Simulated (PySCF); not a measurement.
# C3H8SeSi: core binding energies at several levels of theory, part 2 of 3

PySCF 2.14.0. Atoms count from 0.

### 5 X-ray photoelectron lines: PBE0, X2C

What the job is given:

```
{"job": {"kind": "xps", "xc": "PBE0"}, "charge": 0, "multiplicity": 1}
C     -0.087204    -0.855459     1.586466
C     -0.330367    -0.326932     0.380133
C     -1.291925    -0.942981    -0.597137
Si     0.529998     1.252991    -0.168697
Se     2.096063     2.000647     1.317277
H      0.611443    -0.388105     2.288269
H     -0.585559    -1.774913     1.917749
H     -1.736185    -1.868234    -0.199037
H     -0.794110    -1.185417    -1.551100
H     -2.114046    -0.248867    -0.841309
H      1.153779     1.036245    -1.510979
H     -0.444579     2.380313    -0.286108
H      3.014213     0.888464     1.025164
```

Method: delta-SCF UKS PBE0, pcX-2 on the ionised atom, pcseg-1 elsewhere, spin-free X2C.

Output:

```text
ground state, core basis on atom 0 (C), 158 functions
  cycle   1  E = -2831.93831376  |g| = 3.45e-01
  cycle   2  E = -2831.93514020  |g| = 3.66e-01
  cycle   3  E = -2831.97398403  |g| = 3.31e-02
  cycle   4  E = -2831.97413502  |g| = 2.63e-02
  cycle   5  E = -2831.97431757  |g| = 6.70e-03
  cycle   6  E = -2831.97432607  |g| = 1.40e-03
  cycle   7  E = -2831.97432688  |g| = 3.25e-04
  E(ground) = -2831.97677623 Eh
hole in C 1s of atom 0
  cycle   1  E = -2820.74815957  |g| = 1.51e+00
  cycle   2  E = -2819.16228668  |g| = 1.97e+00
  cycle   3  E = -2821.04389518  |g| = 6.51e-01
  cycle   4  E = -2821.27771815  |g| = 3.24e-01
  cycle   5  E = -2821.32189188  |g| = 1.20e-01
  cycle   6  E = -2821.32860253  |g| = 2.03e-02
  cycle   7  E = -2821.32883778  |g| = 6.82e-03
  cycle   8  E = -2821.32888991  |g| = 2.79e-03
  cycle   9  E = -2821.32890676  |g| = 1.64e-03
  cycle  10  E = -2821.32891453  |g| = 7.75e-04
  cycle  11  E = -2821.32891630  |g| = 2.99e-04
  E(ion) = -2821.33136483 Eh   <S^2> = 0.7791   hole on atom = 1.000   binding energy = 289.676 eV
ground state, core basis on atom 1 (C), 158 functions
  cycle   1  E = -2831.97624172  |g| = 5.98e-02
  cycle   2  E = -2831.97604148  |g| = 3.39e-02
  cycle   3  E = -2831.97603355  |g| = 3.44e-02
  cycle   4  E = -2831.97634350  |g| = 1.46e-03
  cycle   5  E = -2831.97634193  |g| = 1.42e-04
  E(ground) = -2831.97877283 Eh
hole in C 1s of atom 1
  cycle   1  E = -2820.74301063  |g| = 1.53e+00
  cycle   2  E = -2818.58499215  |g| = 2.19e+00
  cycle   3  E = -2821.06751279  |g| = 6.11e-01
  cycle   4  E = -2821.29510974  |g| = 2.57e-01
  cycle   5  E = -2821.31742957  |g| = 1.34e-01
  cycle   6  E = -2821.32589911  |g| = 2.49e-02
  cycle   7  E = -2821.32626733  |g| = 8.50e-03
  cycle   8  E = -2821.32636820  |g| = 3.90e-03
  cycle   9  E = -2821.32642130  |g| = 2.51e-03
  cycle  10  E = -2821.32645019  |g| = 1.31e-03
  cycle  11  E = -2821.32645663  |g| = 4.50e-04
  E(ion) = -2821.32887323 Eh   <S^2> = 0.7938   hole on atom = 1.000   binding energy = 289.799 eV
ground state, core basis on atom 2 (C), 158 functions
  cycle   1  E = -2831.97302569  |g| = 5.95e-02
  cycle   2  E = -2831.97296930  |g| = 2.36e-02
  cycle   3  E = -2831.97295513  |g| = 2.43e-02
  cycle   4  E = -2831.97309994  |g| = 4.71e-03
  cycle   5  E = -2831.97310506  |g| = 2.06e-04
  E(ground) = -2831.97547792 Eh
hole in C 1s of atom 2
  cycle   1  E = -2820.74550794  |g| = 1.51e+00
  cycle   2  E = -2820.31731792  |g| = 1.63e+00
  cycle   3  E = -2821.24631817  |g| = 3.32e-01
  cycle   4  E = -2821.26938522  |g| = 2.40e-01
  cycle   5  E = -2821.29973565  |g| = 2.75e-02
  cycle   6  E = -2821.30008102  |g| = 8.24e-03
  cycle   7  E = -2821.30012436  |g| = 2.31e-03
  cycle   8  E = -2821.30013069  |g| = 1.08e-03
  cycle   9  E = -2821.30013360  |g| = 4.59e-04
  E(ion) = -2821.30249390 Eh   <S^2> = 0.7629   hole on atom = 1.000   binding energy = 290.427 eV
ground state, core basis on atom 3 (Si), 169 functions
  cycle   1  E = -2832.04020134  |g| = 2.08e-01
  cycle   2  E = -2832.04024040  |g| = 2.84e-02
  cycle   3  E = -2832.04023913  |g| = 2.29e-02
  cycle   4  E = -2832.04035684  |g| = 3.60e-03
  cycle   5  E = -2832.04036032  |g| = 1.08e-03
  cycle   6  E = -2832.04035898  |g| = 7.66e-05
  E(ground) = -2832.04276539 Eh
hole in Si 1s of atom 3
  cycle   1  E = -2763.16508038  |g| = 4.39e+00
  cycle   2  E = -2763.25191449  |g| = 2.06e+00
  cycle   3  E = -2763.75039827  |g| = 8.67e-01
  cycle   4  E = -2764.16644706  |g| = 3.83e-01
  cycle   5  E = -2764.24381385  |g| = 1.55e-01
  cycle   6  E = -2764.25585876  |g| = 2.79e-02
  cycle   7  E = -2764.25628773  |g| = 4.63e-03
  cycle   8  E = -2764.25630146  |g| = 1.01e-03
  cycle   9  E = -2764.25630269  |g| = 2.89e-04
  E(ion) = -2764.25868387 Eh   <S^2> = 0.7521   hole on atom = 1.000   binding energy = 1844.499 eV
hole in Si 2p of atom 3
  cycle   1  E = -2827.77591940  |g| = 1.23e+00
  cycle   2  E = -2827.57425059  |g| = 1.14e+00
  cycle   3  E = -2828.03353140  |g| = 3.52e-01
  cycle   4  E = -2828.10786096  |g| = 1.29e-01
  cycle   5  E = -2828.11483317  |g| = 6.11e-02
  cycle   6  E = -2828.11687613  |g| = 5.90e-03
  cycle   7  E = -2828.11689845  |g| = 1.29e-03
  cycle   8  E = -2828.11689837  |g| = 6.52e-04
  cycle   9  E = -2828.11689981  |g| = 2.45e-04
  E(ion) = -2828.11926498 Eh   <S^2> = 0.7541   hole on atom = 1.002   binding energy = 106.764 eV
  2p3/2 = 106.510 eV   2p1/2 = 107.128 eV
```

Run time: 56 s. Hardware: 1 thread of Arm Neoverse V1, shared host; peak memory 0.67 GiB.

Binding energies by hole, beside the orbital energy of the ground state; the difference holds orbital relaxation and, for a density functional, its self-interaction error:

```csv
hole,stands for,environment,ΔSCF (eV; 2p as the shell's mean),−ε (eV),⟨S²⟩
C1s on C0,C0,terminal =CH2 carbon,289.68,278.5,0.779
C1s on C1,C1,fully substituted alkene carbon,289.80,278.7,0.794
C1s on C2,C2,allylic methyl carbon,290.43,278.5,0.763
Si1s on Si3,Si3,"silicon bonded to C, Se, 2 H",1844.50,1807.2,0.752
Si2p on Si3,Si3,"silicon bonded to C, Se, 2 H",106.72,100.0,0.754
```

With the spin-orbit splitting: Si3 2p3/2 106.51, 2p1/2 107.13 eV. The table gives each 2p level as the mean over the whole 2p shell (two parts 2p3/2, one part 2p1/2), which differs a little from the single hole in the log.

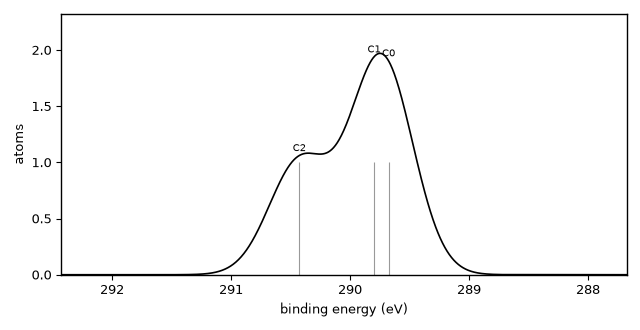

The C1s photoelectron lines, weighted by the number of atoms. Lines are broadened to a width of 0.60 eV (Gaussian).

### 6 Core holes by ΔSCF: PBE, X2C

Settings changed since step 5:

```diff
@@ -1,2 +1,2 @@
-{"job": {"kind": "xps", "xc": "PBE0"}, "charge": 0, "multiplicity": 1}
+{"job": {"kind": "xps", "xc": "PBE"}, "charge": 0, "multiplicity": 1}
 C     -0.087204    -0.855459     1.586466
```

Level: delta-SCF UKS PBE, pcX-2 on the ionised atom, pcseg-1 elsewhere, spin-free X2C.

Output:

```text
ground state, core basis on atom 0 (C), 158 functions
  cycle   1  E = -2831.79244810  |g| = 4.79e-01
  cycle   2  E = -2831.70459993  |g| = 7.29e-01
  cycle   3  E = -2831.85911819  |g| = 6.48e-02
  cycle   4  E = -2831.86019225  |g| = 3.99e-02
  cycle   5  E = -2831.86057568  |g| = 2.00e-02
  cycle   6  E = -2831.86067655  |g| = 4.87e-03
  cycle   7  E = -2831.86068282  |g| = 1.04e-03
  cycle   8  E = -2831.86068311  |g| = 2.64e-04
  E(ground) = -2831.86408462 Eh
hole in C 1s of atom 0
  cycle   1  E = -2820.64998084  |g| = 1.52e+00
  cycle   2  E = -2818.36728205  |g| = 2.31e+00
  cycle   3  E = -2820.81048110  |g| = 7.83e-01
  cycle   4  E = -2821.07269563  |g| = 5.69e-01
  cycle   5  E = -2821.21189317  |g| = 1.91e-01
  cycle   6  E = -2821.22945308  |g| = 4.37e-02
  cycle   7  E = -2821.23050182  |g| = 1.42e-02
  cycle   8  E = -2821.23064368  |g| = 4.25e-03
  cycle   9  E = -2821.23065521  |g| = 1.23e-03
  cycle  10  E = -2821.23065737  |g| = 4.83e-04
  E(ion) = -2821.23405806 Eh   <S^2> = 0.7695   hole on atom = 1.000   binding energy = 289.258 eV
ground state, core basis on atom 1 (C), 158 functions
  cycle   1  E = -2831.86194416  |g| = 7.43e-02
  cycle   2  E = -2831.86109541  |g| = 6.05e-02
  cycle   3  E = -2831.86069157  |g| = 7.14e-02
  cycle   4  E = -2831.86207404  |g| = 7.47e-03
  cycle   5  E = -2831.86208832  |g| = 3.53e-04
  E(ground) = -2831.86545595 Eh
hole in C 1s of atom 1
  cycle   1  E = -2820.64264591  |g| = 1.54e+00
  cycle   2  E = -2817.66889255  |g| = 2.58e+00
  cycle   3  E = -2820.88731661  |g| = 6.84e-01
  cycle   4  E = -2821.10137674  |g| = 4.96e-01
  cycle   5  E = -2821.19516386  |g| = 2.42e-01
  cycle   6  E = -2821.22291708  |g| = 6.84e-02
  cycle   7  E = -2821.22573868  |g| = 1.63e-02
  cycle   8  E = -2821.22595056  |g| = 5.25e-03
  cycle   9  E = -2821.22597077  |g| = 1.84e-03
  cycle  10  E = -2821.22597496  |g| = 8.86e-04
  cycle  11  E = -2821.22597588  |g| = 4.78e-04
  E(ion) = -2821.22932354 Eh   <S^2> = 0.7764   hole on atom = 1.000   binding energy = 289.424 eV
ground state, core basis on atom 2 (C), 158 functions
  cycle   1  E = -2831.85938010  |g| = 7.36e-02
  cycle   2  E = -2831.85915559  |g| = 3.54e-02
  cycle   3  E = -2831.85875184  |g| = 5.20e-02
  cycle   4  E = -2831.85941432  |g| = 1.35e-02
  cycle   5  E = -2831.85946911  |g| = 5.85e-04
  cycle   6  E = -2831.85946972  |g| = 2.10e-04
  E(ground) = -2831.86276729 Eh
hole in C 1s of atom 2
  cycle   1  E = -2820.64415498  |g| = 1.52e+00
  cycle   2  E = -2817.30426824  |g| = 2.60e+00
  cycle   3  E = -2820.83804347  |g| = 7.17e-01
  cycle   4  E = -2821.01050826  |g| = 5.81e-01
  cycle   5  E = -2821.17434178  |g| = 2.18e-01
  cycle   6  E = -2821.19831378  |g| = 6.29e-02
  cycle   7  E = -2821.20052520  |g| = 1.99e-02
  cycle   8  E = -2821.20080115  |g| = 5.29e-03
  cycle   9  E = -2821.20082045  |g| = 1.40e-03
  cycle  10  E = -2821.20082057  |g| = 4.99e-04
  E(ion) = -2821.20410751 Eh   <S^2> = 0.7605   hole on atom = 1.000   binding energy = 290.037 eV
ground state, core basis on atom 3 (Si), 169 functions
  cycle   1  E = -2831.92689728  |g| = 2.67e-01
  cycle   2  E = -2831.92679546  |g| = 4.72e-02
  cycle   3  E = -2831.92626921  |g| = 5.62e-02
  cycle   4  E = -2831.92697039  |g| = 2.40e-02
  cycle   5  E = -2831.92712743  |g| = 5.59e-03
  cycle   6  E = -2831.92713742  |g| = 3.71e-04
  E(ground) = -2831.93049150 Eh
hole in Si 1s of atom 3
  cycle   1  E = -2763.08719086  |g| = 4.42e+00
  cycle   2  E = -2762.11840135  |g| = 2.68e+00
  cycle   3  E = -2762.67366478  |g| = 1.41e+00
  cycle   4  E = -2763.86224026  |g| = 7.22e-01
  cycle   5  E = -2764.07427993  |g| = 4.53e-01
  cycle   6  E = -2764.18304343  |g| = 8.53e-02
  cycle   7  E = -2764.18704165  |g| = 2.48e-02
  cycle   8  E = -2764.18745306  |g| = 8.28e-03
  cycle   9  E = -2764.18749450  |g| = 2.03e-03
  cycle  10  E = -2764.18749351  |g| = 6.40e-04
  cycle  11  E = -2764.18749576  |g| = 1.31e-04
  E(ion) = -2764.19081944 Eh   <S^2> = 0.7515   hole on atom = 1.000   binding energy = 1843.290 eV
hole in Si 2p of atom 3
  cycle   1  E = -2827.67356151  |g| = 1.24e+00
  cycle   2  E = -2826.80415750  |g| = 1.62e+00
  cycle   3  E = -2827.75744488  |g| = 6.08e-01
  cycle   4  E = -2827.96623613  |g| = 3.00e-01
  cycle   5  E = -2828.00190492  |g| = 1.63e-01
  cycle   6  E = -2828.01733290  |g| = 2.00e-02
  cycle   7  E = -2828.01757943  |g| = 4.68e-03
  cycle   8  E = -2828.01759396  |g| = 2.02e-03
  cycle   9  E = -2828.01759761  |g| = 3.81e-04
  E(ion) = -2828.02089984 Eh   <S^2> = 0.7523   hole on atom = 1.002   binding energy = 106.385 eV
  2p3/2 = 106.121 eV   2p1/2 = 106.747 eV
```

Run time: 25 s. Hardware: 1 thread of Arm Neoverse V1, shared host; peak memory 0.64 GiB.

The holes in one table. −ε is the ground-state orbital energy:

```csv
hole,stands for,environment,ΔSCF (eV; 2p as the shell's mean),−ε (eV),⟨S²⟩
C1s on C0,C0,terminal =CH2 carbon,289.26,269.2,0.769
C1s on C1,C1,fully substituted alkene carbon,289.42,269.4,0.776
C1s on C2,C2,allylic methyl carbon,290.04,269.3,0.760
Si1s on Si3,Si3,"silicon bonded to C, Se, 2 H",1843.29,1783.9,0.752
Si2p on Si3,Si3,"silicon bonded to C, Se, 2 H",106.33,94.4,0.752
```

With the spin-orbit splitting: Si3 2p3/2 106.12, 2p1/2 106.75 eV. The table gives each 2p level as the mean over the whole 2p shell (two parts 2p3/2, one part 2p1/2), which differs a little from the single hole in the log.

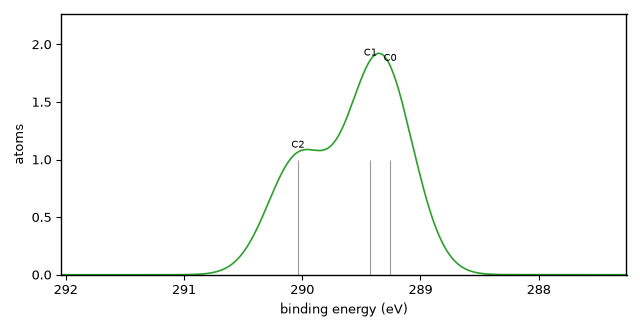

The C1s photoelectron lines, weighted by the number of atoms. Lines are broadened to a width of 0.60 eV (Gaussian).

### 7 Core holes by ΔSCF: HF, X2C

Settings changed since step 6:

```diff
@@ -1,2 +1,2 @@
-{"job": {"kind": "xps", "xc": "PBE"}, "charge": 0, "multiplicity": 1}
+{"job": {"kind": "xps", "xc": "HF"}, "charge": 0, "multiplicity": 1}
 C     -0.087204    -0.855459     1.586466
```

Method: delta-SCF UKS HF, pcX-2 on the ionised atom, pcseg-1 elsewhere, spin-free X2C.

Output:

```text
ground state, core basis on atom 0 (C), 158 functions
  cycle   1  E = -2829.27711783  |g| = 3.90e-01
  cycle   2  E = -2829.33748626  |g| = 1.41e-01
  cycle   3  E = -2829.34418936  |g| = 5.70e-02
  cycle   4  E = -2829.34541830  |g| = 1.51e-02
  cycle   5  E = -2829.34548830  |g| = 2.81e-03
  cycle   6  E = -2829.34549458  |g| = 8.63e-04
  cycle   7  E = -2829.34549512  |g| = 2.23e-04
  E(ground) = -2829.34549512 Eh
hole in C 1s of atom 0
  cycle   1  E = -2818.10181810  |g| = 1.49e+00
  cycle   2  E = -2818.41928863  |g| = 8.80e-01
  cycle   3  E = -2818.67787932  |g| = 1.24e-01
  cycle   4  E = -2818.68608582  |g| = 4.00e-02
  cycle   5  E = -2818.68745339  |g| = 2.20e-02
  cycle   6  E = -2818.68876314  |g| = 1.39e-02
  cycle   7  E = -2818.68960648  |g| = 1.00e-02
  cycle   8  E = -2818.69013590  |g| = 6.74e-03
  cycle   9  E = -2818.69050570  |g| = 2.84e-03
  cycle  10  E = -2818.69055854  |g| = 8.76e-04
  cycle  11  E = -2818.69056102  |g| = 3.68e-04
  E(ion) = -2818.69056102 Eh   <S^2> = 0.8977   hole on atom = 1.000   binding energy = 289.936 eV
ground state, core basis on atom 1 (C), 158 functions
  cycle   1  E = -2829.34941788  |g| = 2.90e-02
  cycle   2  E = -2829.34951569  |g| = 6.78e-03
  cycle   3  E = -2829.34952444  |g| = 3.93e-03
  cycle   4  E = -2829.34952823  |g| = 2.89e-04
  E(ground) = -2829.34952823 Eh
hole in C 1s of atom 1
  cycle   1  E = -2818.10921324  |g| = 1.50e+00
  cycle   2  E = -2818.37390889  |g| = 9.56e-01
  cycle   3  E = -2818.68518262  |g| = 1.44e-01
  cycle   4  E = -2818.69533871  |g| = 3.92e-02
  cycle   5  E = -2818.69669451  |g| = 2.24e-02
  cycle   6  E = -2818.69811605  |g| = 1.72e-02
  cycle   7  E = -2818.69969362  |g| = 1.42e-02
  cycle   8  E = -2818.70113549  |g| = 1.09e-02
  cycle   9  E = -2818.70236550  |g| = 4.38e-03
  cycle  10  E = -2818.70244327  |g| = 1.57e-03
  cycle  11  E = -2818.70245688  |g| = 7.88e-04
  cycle  12  E = -2818.70245782  |g| = 2.27e-04
  E(ion) = -2818.70245782 Eh   <S^2> = 1.0188   hole on atom = 1.000   binding energy = 289.722 eV
ground state, core basis on atom 2 (C), 158 functions
  cycle   1  E = -2829.34410873  |g| = 2.52e-02
  cycle   2  E = -2829.34417448  |g| = 6.14e-03
  cycle   3  E = -2829.34418279  |g| = 2.74e-03
  cycle   4  E = -2829.34418469  |g| = 3.98e-04
  E(ground) = -2829.34418469 Eh
hole in C 1s of atom 2
  cycle   1  E = -2818.10392270  |g| = 1.49e+00
  cycle   2  E = -2818.46094364  |g| = 7.57e-01
  cycle   3  E = -2818.65095655  |g| = 1.10e-01
  cycle   4  E = -2818.65617248  |g| = 2.89e-02
  cycle   5  E = -2818.65678355  |g| = 1.61e-02
  cycle   6  E = -2818.65724896  |g| = 8.93e-03
  cycle   7  E = -2818.65745015  |g| = 3.52e-03
  cycle   8  E = -2818.65748003  |g| = 1.80e-03
  cycle   9  E = -2818.65749156  |g| = 1.51e-03
  cycle  10  E = -2818.65750184  |g| = 1.45e-03
  cycle  11  E = -2818.65752170  |g| = 1.37e-03
  cycle  12  E = -2818.65760652  |g| = 9.42e-04
  cycle  13  E = -2818.65765298  |g| = 5.27e-04
  cycle  14  E = -2818.65765199  |g| = 2.50e-04
  E(ion) = -2818.65765199 Eh   <S^2> = 0.8128   hole on atom = 1.000   binding energy = 290.795 eV
ground state, core basis on atom 3 (Si), 169 functions
  cycle   1  E = -2829.41340574  |g| = 7.34e-02
  cycle   2  E = -2829.41362602  |g| = 8.05e-03
  cycle   3  E = -2829.41363967  |g| = 2.74e-03
  cycle   4  E = -2829.41364202  |g| = 8.40e-04
  cycle   5  E = -2829.41364235  |g| = 2.51e-04
  E(ground) = -2829.41364235 Eh
hole in Si 1s of atom 3
  cycle   1  E = -2760.44774003  |g| = 4.32e+00
  cycle   2  E = -2761.35585164  |g| = 1.06e+00
  cycle   3  E = -2761.50073231  |g| = 1.52e-01
  cycle   4  E = -2761.51146829  |g| = 4.88e-02
  cycle   5  E = -2761.51287328  |g| = 9.53e-03
  cycle   6  E = -2761.51297322  |g| = 4.83e-03
  cycle   7  E = -2761.51301116  |g| = 2.12e-03
  cycle   8  E = -2761.51302518  |g| = 1.16e-03
  cycle   9  E = -2761.51303001  |g| = 7.55e-04
  cycle  10  E = -2761.51303290  |g| = 5.11e-04
  cycle  11  E = -2761.51303431  |g| = 4.60e-04
  E(ion) = -2761.51303431 Eh   <S^2> = 0.7561   hole on atom = 1.000   binding energy = 1847.670 eV
hole in Si 2p of atom 3
  cycle   1  E = -2825.16091081  |g| = 1.21e+00
  cycle   2  E = -2825.42822040  |g| = 4.66e-01
  cycle   3  E = -2825.49156093  |g| = 6.56e-02
  cycle   4  E = -2825.49418619  |g| = 2.48e-02
  cycle   5  E = -2825.49469716  |g| = 9.07e-03
  cycle   6  E = -2825.49484215  |g| = 5.62e-03
  cycle   7  E = -2825.49493584  |g| = 2.75e-03
  cycle   8  E = -2825.49496756  |g| = 1.29e-03
  cycle   9  E = -2825.49497440  |g| = 6.09e-04
  cycle  10  E = -2825.49497588  |g| = 3.68e-04
  E(ion) = -2825.49497588 Eh   <S^2> = 0.7699   hole on atom = 1.002   binding energy = 106.632 eV
  2p3/2 = 106.414 eV   2p1/2 = 107.008 eV
```

It took 41 s on 1 thread of Arm Neoverse V1, shared host; peak memory 0.67 GiB.

The holes in one table. −ε is the ground-state orbital energy:

```csv
hole,stands for,environment,ΔSCF (eV; 2p as the shell's mean),−ε (eV),⟨S²⟩
C1s on C0,C0,terminal =CH2 carbon,289.94 (doubtful),306.0,0.898
C1s on C1,C1,fully substituted alkene carbon,289.72 (doubtful),305.9,1.019
C1s on C2,C2,allylic methyl carbon,290.80,305.9,0.813
Si1s on Si3,Si3,"silicon bonded to C, Se, 2 H",1847.67,1876.7,0.756
Si2p on Si3,Si3,"silicon bonded to C, Se, 2 H",106.61,115.7,0.770
```

Doubtful: the ion did not converge, its hole moved, or its ⟨S²⟩ is well above 0.75.

With the spin-orbit splitting: Si3 2p3/2 106.41, 2p1/2 107.01 eV. The table gives each 2p level as the mean over the whole 2p shell (two parts 2p3/2, one part 2p1/2), which differs a little from the single hole in the log.

(Continued in part 3 of 3.)
